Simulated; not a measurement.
# Amorphous 61SiO₂-39B₂O₃ (mol %): density of states by PBEsol, PBE, r²SCAN and HSE06

Amorphous 61SiO₂-39B₂O₃ (mol %). The cell has 106 atoms. It was melted and quenched with a classical force field, then relaxed with PBE. The same atoms were then run with PBEsol, PBE, r²SCAN and HSE06, each at the Γ point alone. Each curve has its zero at its own highest filled level.

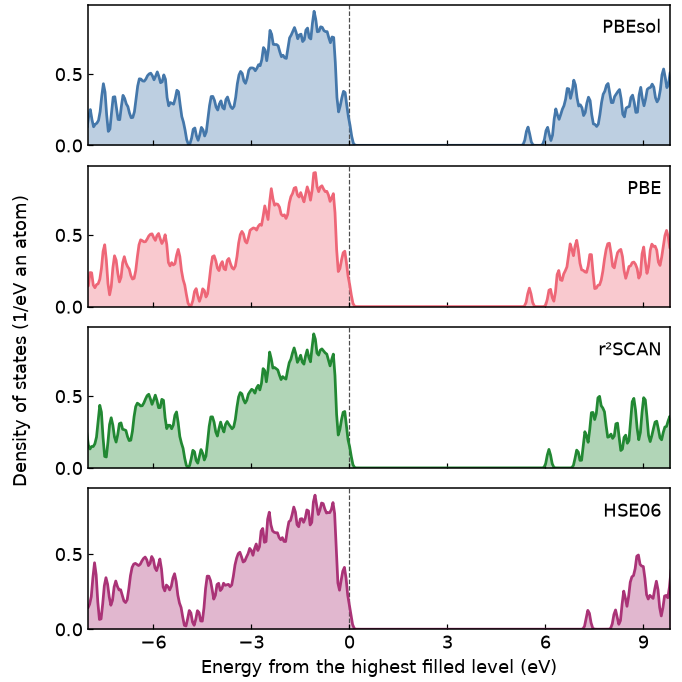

| functional | gap (eV) |
| --- | --- |
| PBEsol | 5.46 |
| PBE | 5.51 |
| r²SCAN | 6.11 |
| HSE06 | 7.31 |

The lone PBEsol peak at 5.5 eV is a single level: the Γ point catches only the bottom of that band here and with the other functionals, and more k-points would fill the empty stretch above it. From PBEsol to HSE06 the gap grows by 1.85 eV, from 5.46 to 7.31 eV.

Values given without a source come from calculations.

Run times and hardware (SCF and DOS, Si17B22O67, 106 atoms, k-mesh 1×1×1), all on 4 threads of Arm Neoverse V1, shared host:

| level | cutoff | wall time |
| --- | --- | --- |
| PBE | 420 eV | 26 s |
| HSE06 | 420 eV | 6.2 min |
| r2SCAN | 500 eV | 62 s |
| PBEsol | 420 eV | 25 s |
